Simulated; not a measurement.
## Single-point calculation, with input and output: WSCl2O

- system: WSCl2O, SMILES [O]=[W](=[S])([Cl])[Cl]
- method: RKS B3LYP-D3/def2-SVPD

The geometry comes from this level: PBE0-D4/def2-TZVP.

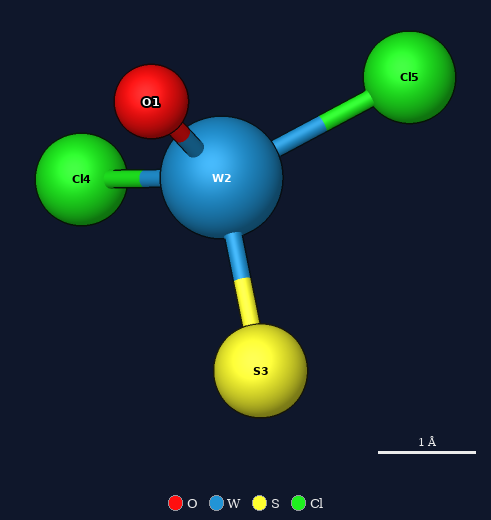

*The structure as given in the input (ball-and-stick view, seen at a tilt; atoms are numbered from 1 in the order of the input). Sticks mark near contacts.*

Input file:
```yaml
crystal:
  periodic: [false, false, false]
  atoms:
    - {symbol: O, position_ang: [-0.469761, -0.421466, 1.641792]}
    - {symbol: W, position_ang: [-0.013796, -0.030891, 0.064945]}
    - {symbol: S, position_ang: [1.733502, -1.141200, -0.386199]}
    - {symbol: Cl, position_ang: [-1.660890, -0.643605, -1.335391]}
    - {symbol: Cl, position_ang: [0.460844, 2.163563, -0.026547]}
basis:
  gaussian: {orbitals: def2-SVPD}
hamiltonian: {xc: {name: B3LYP-D3}}
output: {forces: true}
```

Machine: 4 threads of Intel Xeon @ 2.50GHz, 180 GiB of memory available, shared host.

Run as:
```bash
dft run in.yaml --threads 4 --pin off --events-out ev --progress --plain --max-ram 10444MiB
```

Output:
```
Error: YAML parse error: error: line 11 column 19: hamiltonian.xc: no functional is named "B3LYP-D3"; the names, which are not case-sensitive, are SVWN5, SPW92, PBE, PBE0, PBEsol, revPBE, revPBE0, RPBE, rPW86-PBE, HSE06, wPBEh, LC-wPBE, HISS, HF, BLYP, B3LYP, B3LYP5, BHLYP, CAM-B3LYP, r2SCAN, r2SCANh, r2SCAN0, r2SCAN50, B97, wB97, wB97X, wB97X-V, B97M-V, wB97M-V, B2PLYP, B2GP-PLYP, PBE0-DH, PBE-QIDH
  --> <input>:11:19
   |
 9 | basis:
10 |   gaussian: {orbitals: def2-SVPD}
11 | hamiltonian: {xc: {name: B3LYP-D3}}
   |                   ^ hamiltonian.xc: no functional is named "B3LYP-D3"; the names, which are not case-sensitive, are SVWN5, SPW92, PBE, PBE0, PBEsol, revPBE, revPBE0, RPBE, rPW86-PBE, HSE06, wPBEh, LC-wPBE, HISS, HF, BLYP, B3LYP, B3LYP5, BHLYP, CAM-B3LYP, r2SCAN, r2SCANh, r2SCAN0, r2SCAN50, B97, wB97, wB97X, wB97X-V, B97M-V, wB97M-V, B2PLYP, B2GP-PLYP, PBE0-DH, PBE-QIDH
12 | output: {forces: true}
   |
```

What the run reported:

```json
{"quantity": "outcome", "value": "refused by the program"}
```

What went wrong:

This input holds a deliberate fault: method. The program refused the input: “YAML parse error: error: line 11 column 19: hamiltonian.xc: no functional is named "B3LYP-D3" …”

Time and hardware: the run behind this (5 atoms in its input) lasted 0.06 s of wall time on 4 threads of Intel Xeon at 2.5 GHz. The machine was shared, so the time is rough. The program was a development build.
